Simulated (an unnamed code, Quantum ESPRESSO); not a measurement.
# Complex bands of BeSe, zinc blende type, lattice constant set to 5.335 Å, part 3 of 3

Aim: how fast states decay in the gap of BeSe, zinc blende type, lattice constant set to 5.335 Å.

Quantum ESPRESSO 7.5; plane-wave DFT, PBE, GBRV ultrasoft pseudopotentials; cross-check by the unnamed code with PAW datasets.

So far. Step 2 (Self-consistent run): The run needed 9 iterations to bring the estimated error under 1e-09 Ry.

The structure was built from a prototype and need not be the compound's stable phase.

### Step 4. Complex bands with pwcond.x, with ewind = 6.0 and epsproj = 1e-07

Level of this step: complex band structure by pwcond; plane-wave DFT, PBE, GBRV ultrasoft pseudopotentials (Quantum ESPRESSO).

How much does a setting matter? One run is repeated with a change.

The input, cbs.w.in:

```
&inputcond
  outdir = './out'
  prefixl = 'scf'
  band_file = 'cbs.w'
  ikind = 0
  ewind = 6.0
  epsproj = 1e-07
  nz1 = 7
  energy0 = 4.48
  denergy = -0.16
/
4
  0.00000000 0.00000000 1.00000000
  0.50000000 0.00000000 1.00000000
  0.50000000 0.50000000 1.00000000
  0.25000000 0.00000000 1.00000000
41
```

The run is started by

```
$ OMP_NUM_THREADS=1 mpirun -n 2 pwcond.x -in cbs.w.in > cbs.w.out
```

Numbers of over 12 decimals in the logs are rounded to 6 here.

The log of the run:

```text
[banner, memory and clock lines left out]
Program PWCOND v.7.5 starts
[citation notice left out]

[...]
./out/scf.save/

     IMPORTANT: XC functional enforced from input :
     Exchange-correlation= PBE
                           (   1   4   3   4   0   0   0)
     Any further DFT definition will be discarded
     Please, verify this is what you really want

     Reading collected, re-writing distributed wavefunctions

===== INPUT FILE containing the left lead =====

     GEOMETRY:

     lattice parameter (alat)  =       7.1288  a.u.
     the volume                =     512.3537 (a.u.)^3
     the cross section         =      50.8202 (a.u.)^2
     l of the unit cell        =       1.4142 (alat)
     number of atoms/cell      =            4
     number of atomic types    =            2

     crystal axes: (cart. coord. in units of alat)
               a(1) = (  1.0000  0.0000  0.0000 )
               a(2) = (  0.0000  1.0000  0.0000 )
               a(3) = (  0.0000  0.0000  1.4142 )

   Cartesian axes

     site n.     atom                  positions (alat units)
          1        Be     tau(  1)=(  0.0000  0.0000  1.4142  )
          2        Se     tau(  2)=(  0.5000  0.0000  0.3536  )
          3        Be     tau(  3)=(  0.5000  0.5000  0.7071  )
          4        Se     tau(  4)=(  0.0000  0.5000  1.0607  )

     nr1s                      =           30
     nr2s                      =           30
     nr3s                      =           45
     nr1sx                     =           30
     nr2sx                     =           30
     nr3sx                     =           45
     nr1                       =           36
     nr2                       =           36
     nr3                       =           45
     nr1x                      =           36
     nr2x                      =           36
     nr3x                      =           45

 _______________________________
  Radii of nonlocal spheres:

     type       ibeta     ang. mom.          radius (alat units)
       Be         1         0                    0.2267
       Be         2         0                    0.2267
       Be         3         0                    0.2267
       Be         4         1                    0.2267
       Be         5         1                    0.2267
       Be         6         2                    0.2267
       Se         1         0                    0.2536
       Se         2         0                    0.2536
       Se         3         1                    0.2536
       Se         4         1                    0.2536
       Se         5         2                    0.2536
       Se         6         2                    0.2536
----- General information -----

----- Complex band structure calculation -----

     nrx                       =           30
     nry                       =           30
     nz1                       =            7

     energy0               =         4.5E+00
     denergy               =        -1.6E-01
     nenergy               =         41
     ecut2d                =         4.0E+01
     ewind                 =         6.0E+00
     epsproj               =         1.0E-07

     number of k_|| points=    4
                       cryst. coord.
        k(    1) = (   0.0000000   0.0000000), wk =   0.2500000
        k(    2) = (   0.5000000   0.0000000), wk =   0.2500000
        k(    3) = (   0.5000000   0.5000000), wk =   0.2500000
        k(    4) = (   0.2500000   0.0000000), wk =   0.2500000
----- Information about left lead -----

     nocros                   =           14
     noins                    =           50
     norb                     =           78
     norbf                    =           78
     nrz                      =           45

      iorb      type   ibeta   ang. mom.   m       position (alat)
        1        1       1        0        1   taunew(   1)=(  0.0000  0.0000  0.0000)
        2        1       2        0        1   taunew(   2)=(  0.0000  0.0000  0.0000)
[...]
78        1       6        2        5   taunew(  78)=(  0.0000  0.0000  1.4142)
    k slab    z(k)  z(k+1)     crossing(iorb=1,norb)
    1   0.0000 0.0314 0.0314   111111111111110000000000000000000000000000000000000000000000000000000000000000
    2   0.0314 0.0629 0.0314   111111111111110000000000000000000000000000000000000000000000000000000000000000
[...]
45   1.3828 1.4142 0.0314   000000000000000000000000000000000000000000000000000000000000000011111111111111
 ngper, shell number =          161          25
 ngper, n2d =          161         161
---  E-Ef =    4.4800000  k =    0.0000000   0.0000000
---  ie =          1  ik =          1
 Nchannels of the left tip =            1
 Right moving states:
   k1(2pi/a)   k2(2pi/a)   E-Ef (eV)
   0.2035342   0.0000000   4.4800000
 Left moving states:
   k1(2pi/a)   k2(2pi/a)   E-Ef (eV)
  -0.2035342   0.0000000   4.4800000

---  E-Ef =    4.3200000  k =    0.0000000   0.0000000
---  ie =          2  ik =          1
 Nchannels of the left tip =            3
 Right moving states:
   k1(2pi/a)   k2(2pi/a)   E-Ef (eV)
   0.1168879   0.0000000   4.3200000
   0.2176604  -0.0000000   4.3200000
  -0.3115473   0.0000000   4.3200000
 Left moving states:
   k1(2pi/a)   k2(2pi/a)   E-Ef (eV)
  -0.1168879   0.0000000   4.3200000
  -0.2176604  -0.0000000   4.3200000
   0.3115473  -0.0000000   4.3200000
[... further energies and points left out ...]
---  E-Ef =   -1.7600000  k =    0.2500000   0.0000000
---  ie =         40  ik =          4
 Nchannels of the left tip =            2
 Right moving states:
   k1(2pi/a)   k2(2pi/a)   E-Ef (eV)
   0.2145411  -0.0000000  -1.7600000
   0.3993136  -0.0000000  -1.7600000
 Left moving states:
   k1(2pi/a)   k2(2pi/a)   E-Ef (eV)
  -0.2145411  -0.0000000  -1.7600000
  -0.3993136   0.0000000  -1.7600000

---  E-Ef =   -1.9200000  k =    0.2500000   0.0000000
---  ie =         41  ik =          4
 Nchannels of the left tip =            1
 Right moving states:
   k1(2pi/a)   k2(2pi/a)   E-Ef (eV)
   0.3708448  -0.0000000  -1.9200000
 Left moving states:
   k1(2pi/a)   k2(2pi/a)   E-Ef (eV)
  -0.3708448   0.0000000  -1.9200000

[...]
```

Beside the run it was changed from:

```csv
quantity,this run,unchanged run,difference
peak of the smallest κ at the zone centre (Å⁻¹),0.222,0.222,0
"peak of the smallest κ at (1/2, 0) (Å⁻¹)",0.314,0.314,0
```

The physical values in this table stay within 0.05 %.

### Step 5. Cross-check with the unnamed code

A second code with its own PAW datasets, on the same atoms.

Level of this step: plane-wave DFT, PBE, unnamed-code PAW (unnamed code).

The input, input.yaml:

```yaml
crystal:
  lattice:
    - [3.7724146776, 0.0, 0.0]
    - [0.0, 3.7724146776, 0.0]
    - [0.0, 0.0, 5.335]
  atoms:
    - { symbol: Be, position: [0.0, 0.0, 0.0] }
    - { symbol: Se, position: [0.5, 0.0, 0.25] }
    - { symbol: Be, position: [0.5, 0.5, 0.5] }
    - { symbol: Se, position: [0.0, 0.5, 0.75] }
kpoints:
  mp_grid: { grid: [6, 6, 6] }
hamiltonian:
  xc: pbe
scf:
  occupations: { method: fixed }
  convergence: { dr2_threshold: 1.0e-09 }
output:
  transmission:
    leads: [[0, 0]]
    kpoints: [[0, 0], [0.5, 0], [0.5, 0.5], [0.25, 0]]
    e_range: [-1.92, 4.48]
    de: 0.16
```

The run is started by

```
$ dft run input.yaml --threads 2 --pin off --max-ram 4096MiB --backend cpu --events-out ev --progress --plain --runs-dir out
```

The log of the run:

```text
Engine: dft, aarch64-unknown-linux-gnu
Pseudopotentials: kind: paw
Pseudopotential: Be, paw, valence charge 2, recommended cutoff 420 eV (normal), Be.paw
Pseudopotential: Se, paw, valence charge 16, recommended cutoff 420 eV (normal), Se.paw
Functional definition: PBE
  parameter kappa = 0.804
  parameter beta = 0.066725
  exchange = pbe_x(kappa = kappa, mu = beta*pi^2/3)
  correlation = pbe_c(beta = beta)
Crystal: 4 atoms, lattice volume = 75.923 Å³
Basis set: ecut = 420 eV, 1465 PW (Γ)
Bands: 22, of which v1, the nominal top of the filled ones, is band 18 counted from 1 (17 counted from 0)
Symmetry: 16 space group operations
Space group: F-43m (ITA 216), of the structure as read, at distance tolerance 4.2e-5 Å
k-points: 40 of 216 (time reversal used)
Non-local potential: Be, projectors of the file, l = 0: 2, l = 1: 2, l = 2: 1
Non-local potential: Se, projectors of the file, l = 0: 2, l = 1: 2, l = 2: 3, l = 3: 1
PAW form: soft (Blöchl's): semilocal exchange-correlation on the pseudo side does not see the compensation charge
PAW one-centre angular grid: Be, 110 points (default); XC on 64 Gauss nodes
PAW one-centre angular grid: Se, 590 points (default); XC on 64 Gauss nodes
Initial density: superposition of atomic densities (neutral atoms: chi_scale 0, normalization atom), corrected by the library's trained network
Initial wavefunctions: pseudopotential atomic-orbital guess
Functional: x = pbe(κ = 0.804, μ = 0.219515), c = pbe(β = 0.066725)
SCF iter   1: F=—  HF=-11126.749064 eV  |F-HF|=—  |Δ(HF+E_count)|=         —  Δρ=4.33e-4  dr2=7.84e-5  ethr=1.77e-3  ⟨swp⟩=5.2  Hψ=3640  notcnv=0  defer=69
preconditioner: auto → Resta (q_TF=auto, 2.409 Å⁻¹)  ε∞=3.8  [insulator: Δε(μ)=2.840 eV  Ē_g=10.104 eV  n_scr=20 (ndim 8)  ℏωp=17.0 eV  f_vac=0.019  ε∞_Penn≈3.8]
SCF iter   2: F=—  HF=-11126.749104 eV  |F-HF|=—  |Δ(HF+E_count)|=   3.93e-5  Δρ=3.18e-4  dr2=7.11e-5  ethr=2.18e-7  ⟨swp⟩=2.2  Hψ=2013  notcnv=0  defer=80
SCF iter   3: F=—  HF=-11126.749162 eV  |F-HF|=—  |Δ(HF+E_count)|=   5.81e-5  Δρ=1.03e-4  dr2=7.61e-6  ethr=1.98e-7  ⟨swp⟩=3.0  Hψ=1640  notcnv=0  defer=80
SCF iter   4: F=—  HF=-11126.749172 eV  |F-HF|=—  |Δ(HF+E_count)|=   1.05e-5  Δρ=6.71e-5  dr2=4.25e-6  ethr=2.11e-8  ⟨swp⟩=2.0  Hψ=1200  notcnv=0  defer=2
SCF iter   5: F=—  HF=-11126.749172 eV  |F-HF|=—  |Δ(HF+E_count)|=   1.65e-7  Δρ=1.45e-5  dr2=1.46e-7  ethr=1.18e-8  ⟨swp⟩=2.2  Hψ=1521  notcnv=0
SCF iter   6: F=—  HF=-11126.749172 eV  |F-HF|=—  |Δ(HF+E_count)|=   2.98e-7  Δρ=5.03e-6  dr2=2.17e-8  ethr=4.06e-10  ⟨swp⟩=2.5  Hψ=1596  notcnv=0
SCF iter   7: F=-11126.749172 eV  HF=-11126.749172 eV  |F-HF|=3.67e-10  |Δ(HF+E_count)|=   4.70e-9  Δρ=5.88e-7  dr2=2.95e-10  ethr=2.78e-12  ⟨swp⟩=2.9  Hψ=3435  notcnv=0
SCF 1 converged in 7 iterations: F = -11126.749172 eV  dr2 = 2.95e-10
  greatest PAW one-centre occupation: 1.000 electrons in one spin orbital (limit 2), on the Se atom at site 3 (counted from 0), in its partial waves of l = 2
transmission: 7 of 28 steps passed
transmission: 14 of 28 steps passed
transmission: 21 of 28 steps passed
transmission: 28 of 28 steps passed
SCF converged after 7 iterations
Free energy (F): -11126.749172 eV
Harris-Foulkes:  -11126.749172 eV  (|F-HF|=3.67e-10)
Internal energy: -11126.749172 eV  (E = F + TS)
E sigma→0 (E₀):  -11126.749172 eV
Fermi energy:    5.623663 eV
--- Per-component energies (eV) ---
  E_band       = -806.584643
  E_kinetic    = 272.597227
  E_local      = -5249.193684  (includes V_loc(G=0)·N_el)
  E_nonlocal   = -1183.613510
  E_hartree    = 2576.541034
  E_xc         = -245.808500
  E_vxc        = -235.271909  (∫ρ·V_xc dr)
  E_paw        = -3941.254210  (= ΣΔE_a)
  E_vpaw       = 435.817413  (= ΣTr[D̂ρ^β])
  E_aug_tail   = -0.001224  (compensation charges beyond the density's cutoff)
  E_ewald      = -3356.016305
  E_smearing   = -0.000000  (= −TS)
  E_closure    = 0.000000  (closes the sum)
  Σ components = -11126.749172   (vs F -11126.749172, Δ=0.00e0)
--- Band table (eV; the first three rows and the last of 40) ---
  k-point 0: bands = [... 14 lower, 3.3359, 5.6236, 5.6237, 5.6237, 8.4660, 9.2190, 9.8655, 10.6385]
  k-point 1: bands = [... 14 lower, 3.4410, 5.0721, 5.3758, 5.3758, 8.6136, 9.7478, 10.0241, 10.5572]
  k-point 2: bands = [... 14 lower, 3.7485, 4.0010, 4.8213, 4.8213, 8.9918, 9.9050, 10.5061, 11.0295]
  k-point 39: bands = [... 14 lower, 2.3604, 2.3604, 2.8177, 2.8177, 11.6577, 11.6577, 12.3726, 12.3726]
--- Transmission ---
  basis      : 121 plane waves across, 7 finite elements along
  points     : 4, as listed
  energies   : 41 from -1.920000 to 4.480000 eV about the Fermi level, 0.160000 eV apart; the leads are filled to 1.421136 eV, and channels, transmission and decay are at 1.440000 eV
  crystal 0  : Se2Be2, at the sites [0, 0], period 5.3350 Å: whole cells are its period
    offset         : up to 0.0000 Å between an atom of the period and one for which it stands
    channels       : 0.000000e0 a spin
    conductance    : none, the energies end too early or step too widely for 300 K: set another output.transmission.e_range or a lower de, or, where they end at an eighth of basis.ecutwfc, a higher one
    slowest decay  : 0.2183 /Å at (0.0000, 0.0000)
```

Run time: 13 s. Hardware: 2 threads; peak memory 0.41 GiB.

Read from the output:

```
free energy                                      : -11126.7492 eV
gap by band count                                : 2.842 eV
symmetry operations                              : 16
slowest decay at the grid energy nearest mid-gap : 0.2183 Å⁻¹
peak of the smallest κ at the zone centre        : 0.2218 Å⁻¹
peak of the smallest κ at (1/2, 0)               : 0.3138 Å⁻¹
peak of the smallest κ at (1/4, 0)               : 0.3119 Å⁻¹
valence top, on the run's zero                   : 5.624 eV
```

K across = (0, 0) in the cell's reciprocal vectors; values within 0.0025 1/Å of each other count once, columns are sorted by size at each energy, a dash where no further value was kept. Im kz of the slowest decaying states against energy, zero at the highest filled level of the SCF mesh:

```
energy (eV)  decay 1 (Å⁻¹)  decay 2 (Å⁻¹)  decay 3 (Å⁻¹)
      -1.92          0.897              -              -
      -1.60          0.868              -              -
      -1.12          0.824           1.45              -
      -0.80          0.794           1.40              -
      -0.48          0.762           1.34              -
       0.00        0.00195          0.712           1.26
       0.32          0.130          0.201          0.676
       0.64          0.173          0.269          0.638
       1.12          0.207          0.326          0.575
       1.44          0.218          0.348          0.526
       1.92          0.221          0.366          0.440
       2.24          0.214          0.364          0.369
       2.56          0.200          0.257          0.366
       3.04          0.160          0.352          0.599
       3.36          0.111          0.335          0.498
       3.68          0.312          0.386           1.37
       4.16          0.142          0.262           1.33
       4.48         0.0698          0.214           1.30
```

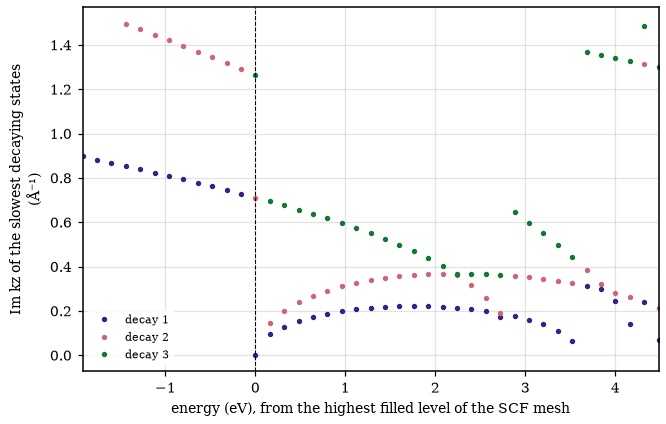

Im kz of the slowest decaying states against energy.

K across = (0, 0) in the cell's reciprocal vectors. Re kz of states that move upwards against energy, zero at the highest filled level of the SCF mesh:

```
energy (eV)  channel 1 (Å⁻¹)  channel 2 (Å⁻¹)  channel 3 (Å⁻¹)
     -1.440           -0.361            0.572            0.572
     -0.960           -0.443           -0.443           -0.275
     -0.480           -0.285           -0.285           -0.181
      0.000                -                -                -
      0.480                -                -                -
      0.960                -                -                -
      1.440                -                -                -
      1.920                -                -                -
      2.560                -                -                -
      3.040            0.229                -                -
      3.520            0.457                -                -
      4.000           -0.523            0.165                -
```

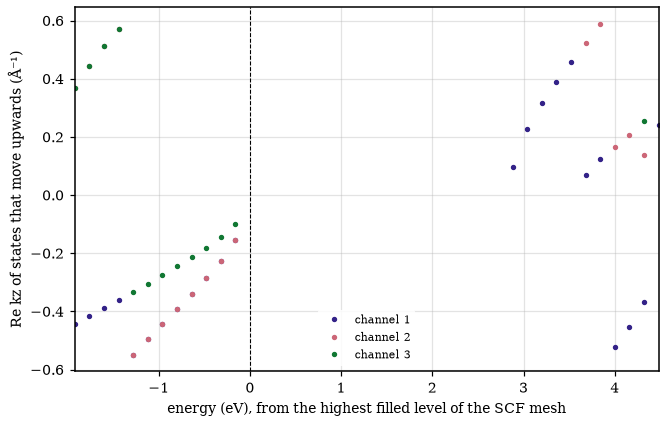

Re kz of states that move upwards, plotted against energy.

K across = (1/2, 0) in the cell's reciprocal vectors; values within 0.0025 1/Å of each other count once, columns are sorted by size at each energy, a dash where no further value was kept. Im kz of the slowest decaying states against energy, zero at the highest filled level of the SCF mesh:

```csv
energy (eV),decay 1 (Å⁻¹),decay 2 (Å⁻¹),decay 3 (Å⁻¹)
-1.440,0.691,1.35,-
-0.960,1.30,-,-
-0.480,0.185,0.606,1.25
0.000,0.249,0.696,1.20
0.480,0.286,0.728,1.14
0.960,0.306,0.737,1.08
1.440,0.314,0.731,1.02
1.920,0.31,0.716,0.961
2.560,0.286,0.682,0.870
3.040,0.249,0.647,0.796
3.520,0.185,0.605,0.714
4.000,0.555,0.619,-
```

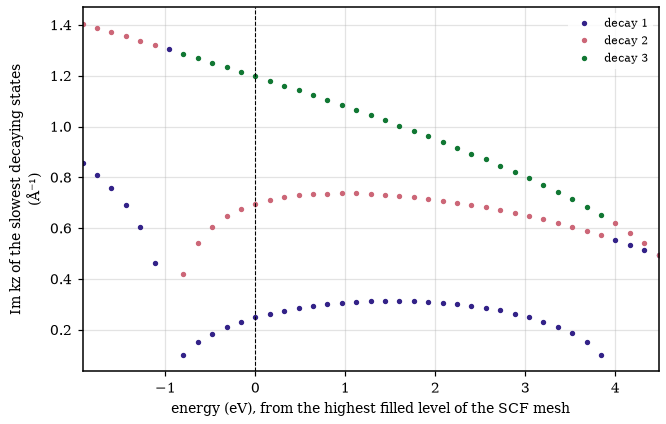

Im kz of the slowest decaying states against energy.

K across = (1/2, 1/2) in the cell's reciprocal vectors; values within 0.0025 1/Å of each other count once, columns are sorted by size at each energy, a dash where no further value was kept. Im kz of the slowest decaying states against energy, zero at the highest filled level of the SCF mesh:

| energy (eV) | decay 1 (Å⁻¹) | decay 2 (Å⁻¹) |
| --- | --- | --- |
| -1.92 | 0.234 | 0.251 |
| -1.44 | 0.327 | - |
| -0.96 | 0.361 | 0.377 |
| -0.48 | 0.373 | 0.406 |
| 0.00 | 0.370 | 0.421 |
| 0.48 | 0.356 | 0.425 |
| 0.96 | 0.333 | 0.420 |
| 1.60 | 0.284 | 0.401 |
| 2.08 | 0.229 | 0.377 |
| 2.56 | 0.143 | 0.344 |
| 3.04 | 0.300 | - |
| 3.52 | 0.239 | - |
| 4.00 | 0.142 | - |
| 4.48 | - | - |

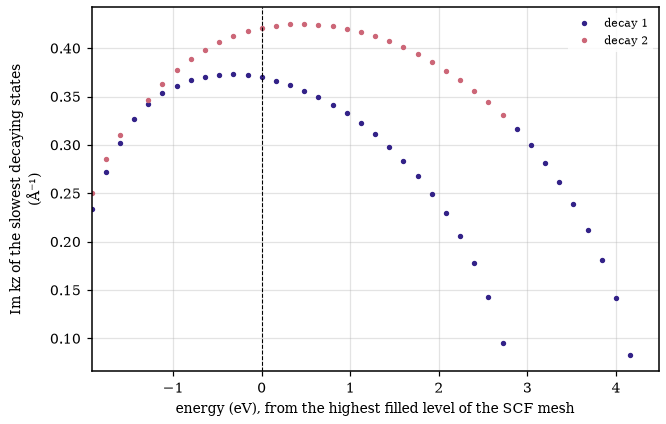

Im kz of the slowest decaying states against energy.

K across = (1/4, 0) in the cell's reciprocal vectors; values within 0.0025 1/Å of each other count once, columns are sorted by size at each energy, a dash where no further value was kept. Im kz of the slowest decaying states against energy, zero at the highest filled level of the SCF mesh:

```csv
energy (eV),decay 1 (Å⁻¹),decay 2 (Å⁻¹),decay 3 (Å⁻¹)
-1.440,0.118,1.10,1.42
-0.960,1.04,1.37,-
-0.480,0.0666,0.988,1.32
0.000,0.206,0.219,0.932
0.480,0.263,0.368,0.873
0.960,0.295,0.447,0.810
1.440,0.309,0.496,0.744
1.920,0.311,0.526,0.671
2.560,0.294,0.546,0.558
3.040,0.265,0.450,0.547
3.520,0.214,0.294,0.535
4.000,0.105,0.503,0.782
```

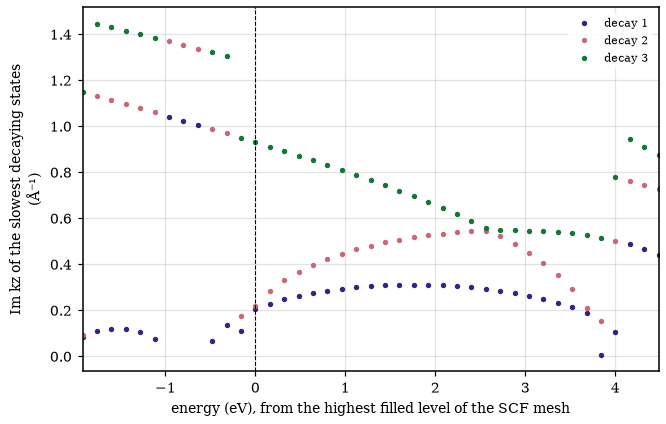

Im kz of the slowest decaying states against energy.

### Step 6. Worked from the printed numbers

T falls as exp(−2κd). With κ = 0.218 1/Å, 10 Å of barrier pass exp(−2 × 0.218 × 10) = 0.013 of that channel, interfaces aside.

### Step 7. Outcome

| Property | Result |
| --- | --- |
| gap on the SCF mesh | 2.84 eV |
| smallest κ at mid-gap among the four k points, at the zone centre | 0.218 Å⁻¹ |
| peak of the smallest κ in the stop band at the zone centre | 0.222 Å⁻¹ |
| peak of the smallest κ in the stop band at (1/2, 0) | 0.314 Å⁻¹ |
| peak of the smallest κ in the stop band at (1/4, 0) | 0.312 Å⁻¹ |
| energy of the peak at the zone centre, over the highest filled level | 1.76 eV |
| peak at the zone centre by the unnamed code | 0.222 Å⁻¹ |

**Reading.** With a gap of 2.84 eV on the mesh, the smallest κ at mid-gap among the four k points, at the zone centre is 0.218 Å⁻¹ (PBE, GBRV ultrasoft). For a barrier with the Fermi level at mid-gap the slowest state found, at the zone centre, loses a factor of ten in probability every 5.3 Å or so. Stop bands away from the zone centre are mostly wider than the gap, so their peaks can lie above the conduction bottom. At the zone centre pwcond's peak is 0.222 and the unnamed code's 0.222 1/Å, 0 % apart. The cell is the a/√2 one, turned by 45°, with two primitive cells, so X along [001] folds onto kz = 0. A semilocal gap is too small, often by a third to a half and by more in narrow-gap crystals, so real barriers decay faster. Spin-orbit coupling is left out; depending on the atoms that carry the levels of interest, it can split and shift them by tens to hundreds of meV.

[Logs are printed without paths, hosts, clocks, repeated set-up lines and the standing remarks that a program may print on its own settings, such as how far it seeks lower states.]

[Hosts, paths, dates, database ids (printed as entryN), source tags and the programs' standing remarks are cut or masked in the printed files.]

[Maps of the electrostatic potential energy from the unnamed code leave out the sawtooth potential of an applied field or a dipole correction, so their vacuum need not be flat; planar profiles and work functions include it.]
